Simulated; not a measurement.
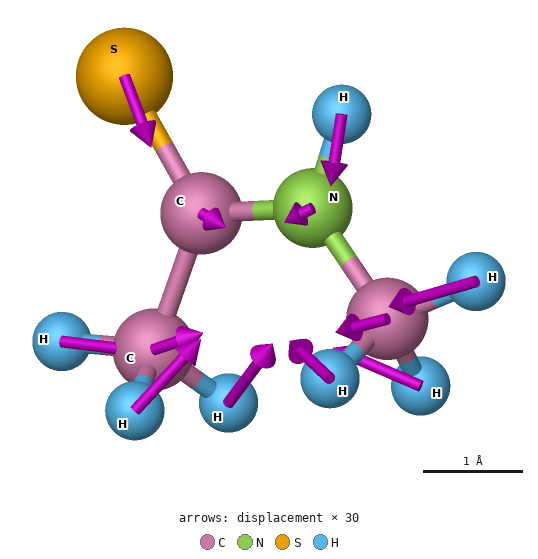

A relaxation of C3H7NS. The starting structure is drawn; purple arrows show the displacements, magnified 30 times. The two geometries are superimposed by the best rigid fit.

Style: ball-and-stick. Shown at a tilt.

The start comes from PBE-D4/def2-SVP.

Method: RKS PBE0-D4/def2-TZVP. Set-up: force threshold 0.005 eV/Å; at most 150 steps.

Which element moves most?

Hydrogen: up to 0.039 Å, against 0.027 Å for sulfur.

Describe the change and its energy.

Over 5 geometry steps the energy falls by 1.35 kcal/mol. Largest force component: 0.61 eV/Å at the start, 0.0035 eV/Å at the end. The largest move after the best rigid fit is that of an H atom, 0.039 Å. Largest moves by element: H 0.039 Å, S 0.027 Å, C 0.022 Å, N 0.011 Å. Among the contacts that change: C–N 1.359 → 1.339 Å, C–H 1.113 → 1.094 Å, C–S 1.666 → 1.649 Å, H–N 1.024 → 1.008 Å.

The PBE0-D4/def2-TZVP relaxation behind this (12 atoms in its input) needed 23 s of wall time on 4 threads of Arm Neoverse V1. Launch command: `dft run in.yaml --threads 4 --pin off --events-out ev --progress --plain --max-ram 10444MiB`. The host was shared, and the program was a development build.
